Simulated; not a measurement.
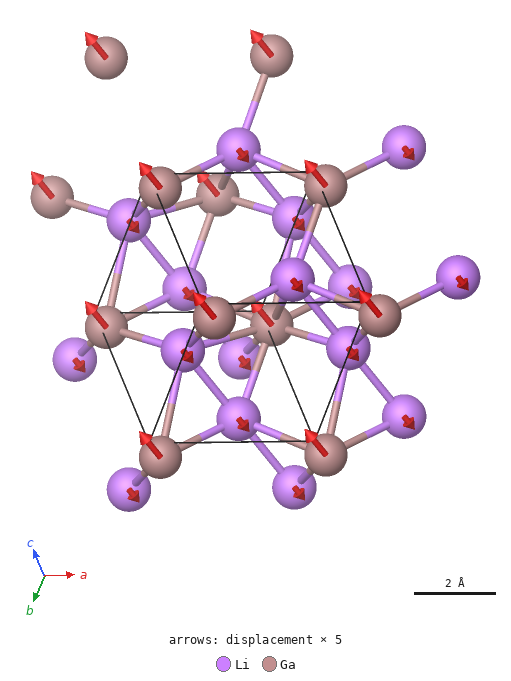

This is a relaxation of solid Li2Ga (a generated structure, set up in I4mm) (coarse preliminary run). The starting structure is drawn; red arrows show the displacements (the part carried along by the change of the cell is left out), 5 times their true length.

The picture is a ball-and-stick view of the cell of the calculation, repeated 2 × 2 × 2 with one cell outlined, seen from a free direction.

Theory: DFT PBE, scalar-relativistic, plane waves, PAW. (plane-wave cutoff 420 eV; k-point mesh 6 × 6 × 6; occupations gaussian; smearing width 0.1 eV; no spin polarisation; cell and atoms relaxed; force threshold 0.04 eV/Å; at most 70 steps)

Which element moves most?

Answer. Gallium: up to 0.18 Å, against 0.09 Å for lithium.

What did the optimiser do to the structure, and how much energy did it gain?

Answer. The atom that moves furthest relative to the cell is the Ga atom (0.18 Å along [−1 −1 0]). By element the largest moves are Ga 0.18 Å, Li 0.09 Å. The volume changes by +14.2 %, with a = b = c 4.115 → 4.347 Å (+5.6 %), α 109.1° → 115.8°, β 109.1° → 115.8°, γ 110.2° → 97.5°. Among the contacts that change: Li–Li 2.353 → 2.865 Å, Ga–Li 2.569 → 2.718 Å, Ga–Li 2.768 → 2.721 Å. Among the angles between lasting bonds that change: Ga–Li–Ga 136.6° → 116.5°, Li–Li–Ga 68.3° → 58.3°, Li–Li–Ga 111.7° → 121.7°. The space group (tolerance 0.01 Å) goes from I4mm (No. 107) to I4/mmm (No. 139). The energy falls by 68.6 meV per atom in 5 accepted moves (7 points after the start). Largest force component: 0.3 eV/Å at the start, 0.0065 eV/Å at the end. The pressure goes from 2.84 to 0.12 GPa. At 2 points the geometry stayed and the basis and grid were re-selected for the new cell (energy shift of 3.6 meV per atom at most each time). The run took 15 s on 1 thread of AMD EPYC 7B13 (Zen 3), on a shared host, peak memory 0.41 GiB.
